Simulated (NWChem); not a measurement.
# Excited-state calculation, with input and output: BClF2

The run: excited-state calculation of BClF2. Method and program: TDA (PBE)/def2-SV(P), RKS (NWChem 7.3.0).

The geometry comes from this level: PBE0-D4/def2-TZVP.

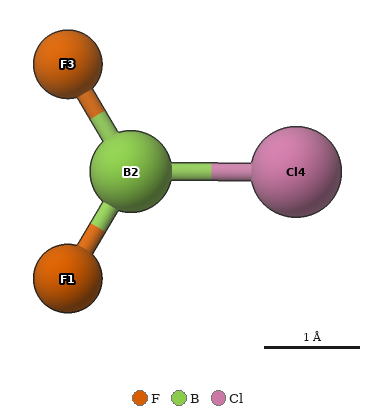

Fig. 1: The structure (ball-and-stick view, seen on its broad side; atoms are numbered from 1 in the order of the input). Bond lengths as drawn: B–Cl 1.74 Å and B–F 1.31 Å.

The input
```
start input
memory total 2200 mb

geometry units bohr noautosym nocenter noautoz
   F     -0.32824543    -2.37028348    -1.03235738
   B     -0.12680062    -0.07804569    -0.11716302
   F     -1.91164695     1.56866166    -0.60036599
   Cl     2.47157280     0.76590600     1.71152495
end

basis spherical bse
   * library "def2-SV(P)"
end

dft
   xc xpbe96 cpbe96
   grid fine
   convergence energy 1e-08
   iterations 100
   mulliken
   noprint "final vectors analysis"
end

tddft
   cis
   nroots 4
   notriplet
end

task tddft
```

Machine: 1 thread of Intel Xeon @ 2.50GHz (Skylake/Cascade Lake), 16 GiB of memory available, shared host.

Launch command:
```bash
nwchem input.nw > input.out
```

Output
```
Northwest Computational Chemistry Package (NWChem) 7.3.0
             --------------------------------------------------------

           Job information
           ---------------

    nwchem branch   = 7.3.0
    use scalapack   = T
    input           = input.nw
    prefix          = input.
    data base       = ./input.db
    status          = startup
    nproc           =        1

           Memory information
           ------------------

    heap     =     72089594 doubles =      550.0 Mbytes
    stack    =     72089599 doubles =      550.0 Mbytes
    global   =    144179200 doubles =     1100.0 Mbytes (distinct from heap & stack)
    total    =    288358393 doubles =     2200.0 Mbytes
    verify   = yes
    hardfail = no

           Directory information
           ---------------------

  0 permanent = .
  0 scratch   = .

                                NWChem Input Module
                                -------------------

                             Geometry "geometry" -> ""
                             -------------------------

 Output coordinates in a.u. (scale by  1.000000000 to convert to a.u.)

  No.       Tag          Charge          X              Y              Z
 ---- ---------------- ---------- -------------- -------------- --------------
    1 F                    9.0000    -0.32824543    -2.37028348    -1.03235738
    2 B                    5.0000    -0.12680062    -0.07804569    -0.11716302
    3 F                    9.0000    -1.91164695     1.56866166    -0.60036599
    4 Cl                  17.0000     2.47157280     0.76590600     1.71152495

      Atomic Mass
      -----------

      F                 18.998400
      B                 11.009310
      Cl                34.968850

 Effective nuclear repulsion energy (a.u.)     142.1363007070

            Nuclear Dipole moment (a.u.)
            ----------------------------
        X                 Y               Z
 ---------------- ---------------- ----------------
    21.2237030800     5.4155771700    13.8155987200

            XYZ format geometry
            -------------------
     4
 geometry
 F                    -0.17370001    -1.25430009    -0.54630004
 B                    -0.06710000    -0.04130000    -0.06200000
 F                    -1.01160007     0.83010006    -0.31770002
 Cl                    1.30790010     0.40530003     0.90570006

 ==============================================================================
                                internuclear distances
 ------------------------------------------------------------------------------
       center one      |      center two      | atomic units |       a.u.
 ------------------------------------------------------------------------------
    2 B                |   1 F                |     2.47639  |     2.47639
    3 F                |   2 B                |     2.47605  |     2.47605
    4 Cl               |   2 B                |     3.28754  |     3.28754
 ------------------------------------------------------------------------------
                         number of included internuclear distances:          3
 ==============================================================================

 ==============================================================================
                                 internuclear angles
 ------------------------------------------------------------------------------
        center 1       |       center 2       |       center 3       |  degrees
 ------------------------------------------------------------------------------
    1 F                |   2 B                |   3 F                |   119.00
    1 F                |   2 B                |   4 Cl               |   120.50
    3 F                |   2 B                |   4 Cl               |   120.50
 ------------------------------------------------------------------------------
                            number of included internuclear angles:          3
 ==============================================================================

 Summary of "ao basis" -> "" (spherical)
 ------------------------------------------------------------------------------
       Tag                 Description            Shells   Functions and Types
 ---------------- ------------------------------  ------  ---------------------
 *                         def2-SV(P)                 on all atoms

  pbe96 is a nonlocal functional; adding pw91lda local functional.

                                 NWChem DFT Module
                                 -----------------

  bas_tag_lib: failed to locate basis f_def2-sv(p) in file [file]
 ------------------------------------------------------------------------
 bas_tag_lib: no such basis available                   0
 ------------------------------------------------------------------------
 ------------------------------------------------------------------------
  current input line :
    30: task tddft
 ------------------------------------------------------------------------
 ------------------------------------------------------------------------
 There is an error in the input file
 ------------------------------------------------------------------------

0:bas_tag_lib: no such basis available:Received an Error in Communication
  Errorcode: -1
```

What the run reported

| quantity | value |
| --- | --- |
| outcome | refused by the program |

The program refused the input: “bas_tag_lib: no such basis available”

Timing: the NWChem run behind this (4 atoms in its input) lasted 0.56 s of wall time on one thread of Intel Xeon Platinum 8259CL (Skylake/Cascade Lake). The machine was shared with other jobs, which can slow a run.
